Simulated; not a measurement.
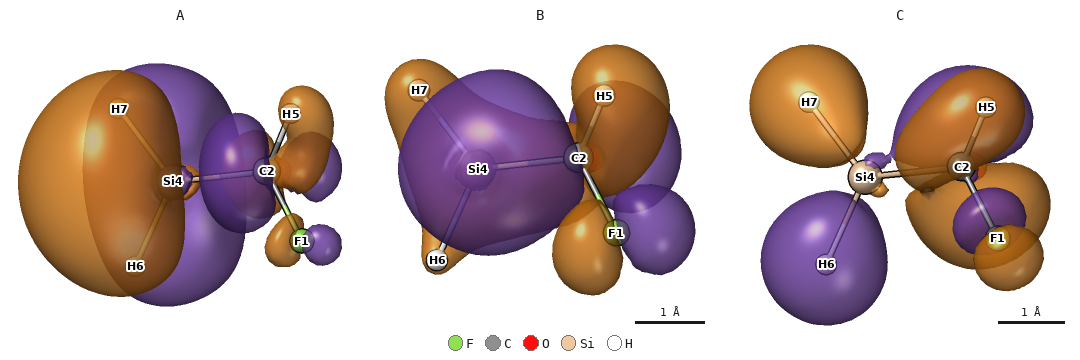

Figure. CH₃FOSi (SMILES FC1O[SiH2]1). Three frontier orbitals at ±0.08 Å⁻³ᐟ² (orange and purple are the two phases), in no order.

Geometry: PBE0-D4/def2-TZVP.

All numbers below come from RKS PBE0-D4/def2-TZVPP.

```xyz
7

F    -0.0781   -1.4934    1.2832
C     0.5154   -0.4953    0.5760
O     0.4791   -0.7228   -0.8227
Si   -0.4698    0.6184   -0.4721
H     1.5180   -0.3264    0.9667
H    -1.9295    0.4366   -0.5963
H     0.0262    1.9150   -0.9802
```

Question: Order the three orbitals by energy and name them.

Answer: C is the HOMO−1 (−9.16 eV). Its weight (Hirshfeld) is mainly on O3 (about 55 %), Si4 (about 15 %), H6 (about 10 %), H7 (about 5 %) and C2 (about 5 %). B is the HOMO (−7.65 eV). By Hirshfeld shares it lies mainly on C2 (about 30 %), Si4 (about 30 %), O3 (about 25 %) and F1 (about 15 %). A is the LUMO (−0.90 eV). Its weight (Hirshfeld) is mainly on Si4 (about 65 %), C2 (about 10 %), O3 (about 10 %), H7 (about 5 %) and H6 (about 5 %).

Question: What is the HOMO–LUMO gap?

Answer: 6.75 eV between the orbital energies.

Cost: the PBE0-D4/def2-TZVPP single point behind this (7 atoms in its input) took 2.2 s (wall time) on 2 threads of Arm Neoverse V1. The command was `dft run in.yaml --threads 2 --pin off --events-out ev --progress --plain --max-ram 4352MiB`. The host was shared, so the time is rough. The program was a development build.
